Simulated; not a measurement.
## Electronic structure of C$_{3}$H$_{9}$NSi (SMILES CNC1C[SiH2]1) in real space

Input file:

```
crystal:
  periodic: [false, false, false]
  atoms:
    - { symbol: C, position_ang: [-1.7007, 0.9058, 0.5657] }
    - { symbol: "N", position_ang: [-0.3519, 0.9916, 0.153] }
    - { symbol: C, position_ang: [0.0567, -0.2737, -0.4594] }
    - { symbol: C, position_ang: [-1.01611, -1.15811, -1.08619] }
    - { symbol: Si, position_ang: [-0.62883, -1.93932, 0.44356] }
    - { symbol: H, position_ang: [-2.0299, 1.9195, 1.0113] }
    - { symbol: H, position_ang: [-1.897, 0.1643, 1.2969] }
    - { symbol: H, position_ang: [-2.3644, 0.7985, -0.3145] }
    - { symbol: H, position_ang: [-0.2077, 1.7891, -0.4513] }
    - { symbol: H, position_ang: [1.05514, -0.42957, -0.69734] }
    - { symbol: H, position_ang: [-0.70029, -1.6276, -2.04276] }
    - { symbol: H, position_ang: [-2.01028, -0.69783, -1.23318] }
    - { symbol: H, position_ang: [-1.26145, -1.42693, 1.69537] }
    - { symbol: H, position_ang: [0.5265, -2.79388, 0.54124] }
basis:
  gaussian: { orbitals: def2-SVP }
hamiltonian:
  xc: pbe
relax:
  f_tol: 0.015
  max_steps: 40
output:
  orbitals: {}
```

Command:

```sh
dft run input.yaml --threads 2 --pin off --max-ram 3072MiB --backend cpu --events-out ev --progress --plain --runs-dir out
```

The fields are those of the relaxed geometry.

Computed with RKS PBE/def2-SVP.

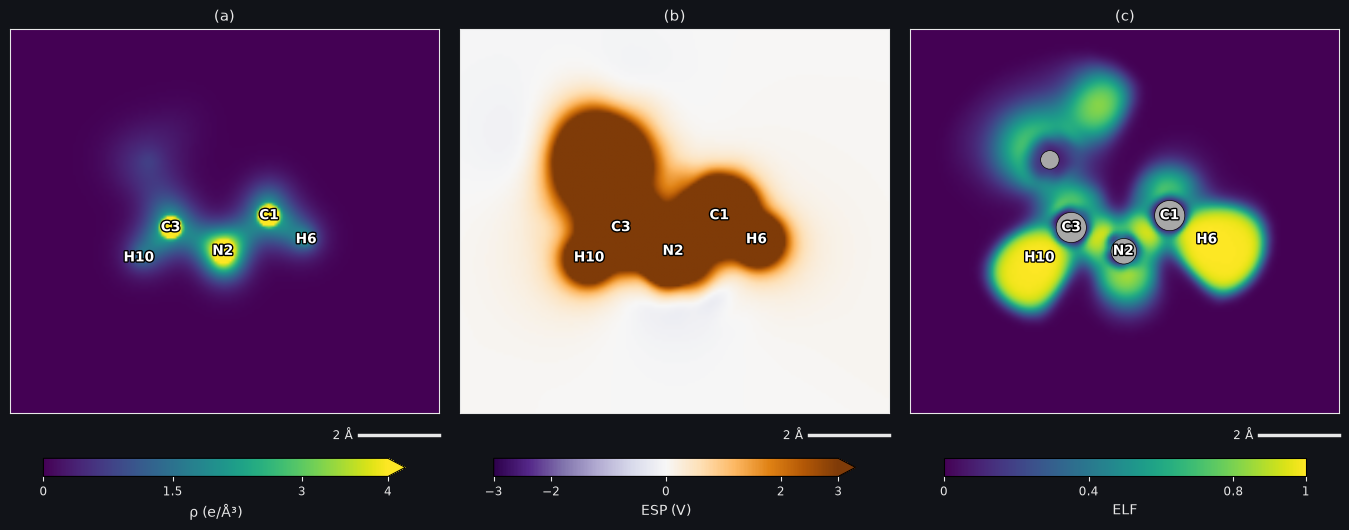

Figure 1. (a) total electron density; (b) molecular electrostatic potential; (c) electron localisation function on the plane of atoms N2, C1 and H6. Grey discs cover the atomic cores in the ELF map.

Q: What does the map show?

A:
- The section cuts through C, N and H sites.
- C–N (1.44 Å): ρ is about 1.9 e/Å³ halfway; the ELF peaks at about 0.95 between the atoms, as expected for localised, covalent bonding.
- C–H (1.11 Å): ρ is about 1.9 e/Å³ halfway; the ELF climbs to about 1 towards the hydrogen, as it does in any bond to H: a covalent bond by its length.
- The potential has no marked negative region in this plane.

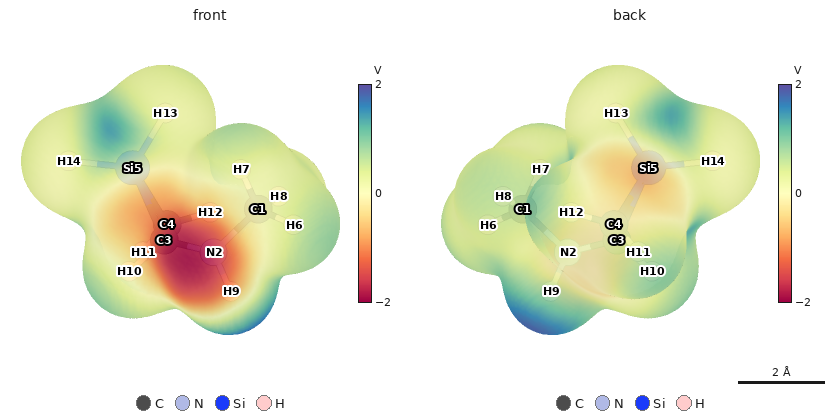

Figure 2. The electrostatic potential painted on the density surface at 0.004 e/bohr³, seen from the front and from behind; the colour scale runs from red (negative) to blue (positive).

Q: Where is the surface potential most negative and most positive?

A: The most negative region (about −1.9 V, or −44 kcal/mol for a unit charge) lies over N2, the most positive (about +1.8 V, or +42 kcal/mol for a unit charge) over H9. N2 is a likely acceptor of a hydrogen bond.

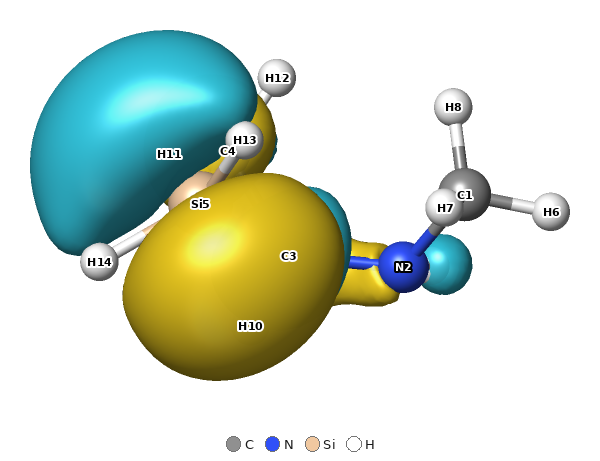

Figure 3. The LUMO at ±0.1 Å⁻³ᐟ² (yellow and cyan are the two phases), seen from one side.

Q: Where does this orbital lie, and at what energy?

A: Its weight (Hirshfeld) is mainly on Si5 (about 55 %), C3 (about 10 %) and C4 (about 10 %). Its energy is −0.22 eV.

The PBE/def2-SVP relaxation behind this (14 atoms in its input) took 37 s (wall time) on 2 threads of Arm Neoverse V1, with a peak memory of 0.16 GiB. The host was shared with other jobs. The program was a development build.
